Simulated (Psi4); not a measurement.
# MP2/def2-TZVP (density fitting, density fitting for correlation, sweep point 4) run of BN2H5O (SMILES NB(N)O)

Aim: the energy of BN2H5O. Input form: a Python script.

The results are computed with Psi4 1.11.

## 1. The molecule

BN2H5O has 9 atoms, charge 0, and is taken as a singlet. SMILES: `NB(N)O`. The shape is that of a PBE0-D4/def2-TZVP optimisation. This is one conformer, not always the lowest.

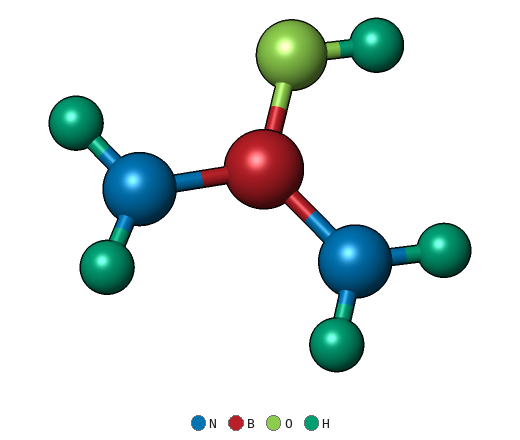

Viewed from a chosen angle; nitrogen blue, boron red, oxygen green, hydrogen teal.

## 2. The energy at MP2/def2-TZVP (density fitting, density fitting for correlation, sweep point 4)

File bh5n2o.py:

```python
import psi4

psi4.set_memory(1600000000)
psi4.set_num_threads(1)
psi4.core.set_output_file('psi4.out', False)

geom = psi4.geometry("""
0 1
N     -0.441600     0.751400    -0.892900
B     -0.082800    -0.088000     0.198400
N      1.187800    -0.706100     0.277100
O     -0.955400    -0.345100     1.240700
H     -1.333400     1.201500    -0.978200
H      0.177000     0.949400    -1.657000
H      1.428400    -1.295400     1.052100
H      1.910600    -0.605300    -0.408900
H     -1.802000     0.091400     1.151700
symmetry c1
""")

options = {'basis': 'def2-TZVP', 'scf_type': 'df', 'num_frozen_docc': 4, 'guess': 'huckel'}
psi4.set_options(options)

result = psi4.energy("mp2", molecule=geom)
print('E =', round(result, 9))
```

On the command line:

```console
$ python bh5n2o.py
```

psi4.out:

```text
[...]
  Running in c1 symmetry.
[...]
  Nuclear repulsion =  117.002155734601828
[...]
  Multiplicity = 1
[...]
  Nalpha       = 16
  Nbeta        = 16
[...]
    Number of basis functions: 154
[...]
   @DF-RHF iter   1:  -210.50017512808503   -2.10500e+02   1.23934e-02 DIIS/ADIIS
[...]
   @DF-RHF iter  12:  -211.59252994846068   -5.42855e-12   6.58811e-09 DIIS
[...]
    Orbital Energies [Eh]
    ---------------------
    Doubly Occupied:
       1A    -20.540154     2A    -15.528652     3A    -15.517877
       4A     -7.608580     5A     -1.340459     6A     -1.152647
       7A     -1.118733     8A     -0.743681     9A     -0.693072
      10A     -0.671658    11A     -0.619158    12A     -0.587608
      13A     -0.537162    14A     -0.529058    15A     -0.429870
      16A     -0.381273
[...]
  @DF-RHF Final Energy:  -211.59252994846068
   => Energetics <=
    Nuclear Repulsion Energy =            117.0021557346018284
    One-Electron Energy =                -521.1900880806142595
    Two-Electron Energy =                 192.5954023975517373
    Total Energy =                       -211.5925299484606796
[...]
 Multipole Moments:
 ------------------------------------------------------------------------------------
     Multipole            Electronic (a.u.)      Nuclear  (a.u.)        Total (a.u.)
 ------------------------------------------------------------------------------------
 L = 1.  Multiply by 2.5417464519 to convert [e a0] to [Debye]
 Dipole X            :         -0.8318479            0.7622115           -0.0696364
 Dipole Y            :         -0.3203464            0.7448773            0.4245310
 Dipole Z            :          1.1152562           -1.7498910           -0.6346348
 Magnitude           :                                                    0.7667054
[...]
```

The script printed:

```text
E = -212.343256838
```

It took 4.2 s on 1 thread of Intel Xeon Platinum 8488C (Sapphire Rapids), shared host; peak memory 0.27 GiB.

## 3. Outcome

Level: MP2/def2-TZVP (density fitting, density fitting for correlation, sweep point 4), 4 core orbitals frozen.

| quantity | value |
| --- | --- |
| total energy | -212.34326 Eh |
| HOMO energy (Hartree–Fock orbitals) | -10.37 eV |
| LUMO energy (Hartree–Fock orbitals) | 3.18 eV |
| HOMO–LUMO gap (Hartree–Fock orbitals) | 13.56 eV |
| correlation energy (4 core orbitals frozen) | -750.7 mEh |
